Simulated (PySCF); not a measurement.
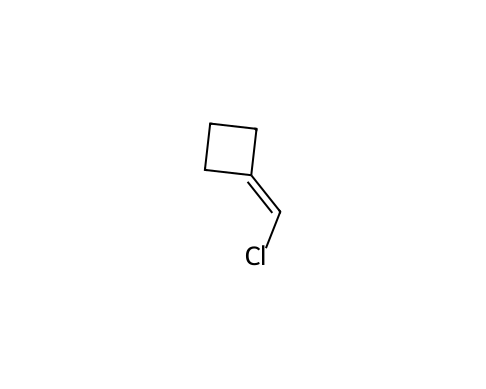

Simulated data, not a measurement (program: PySCF).

Skeletal drawing of a molecule.

> Write the SMILES.

ClC=C1CCC1

> What is the molecular formula?

C5H7Cl.

> An optimisation with PBE0-D3(BJ)/def2-SVP gave a structure of which point group?

Cs.

Run time: the PBE0-D3(BJ)/def2-SVP geometry optimisation behind this (13 atoms in its input) needed 28 s on one thread (processor not recorded).
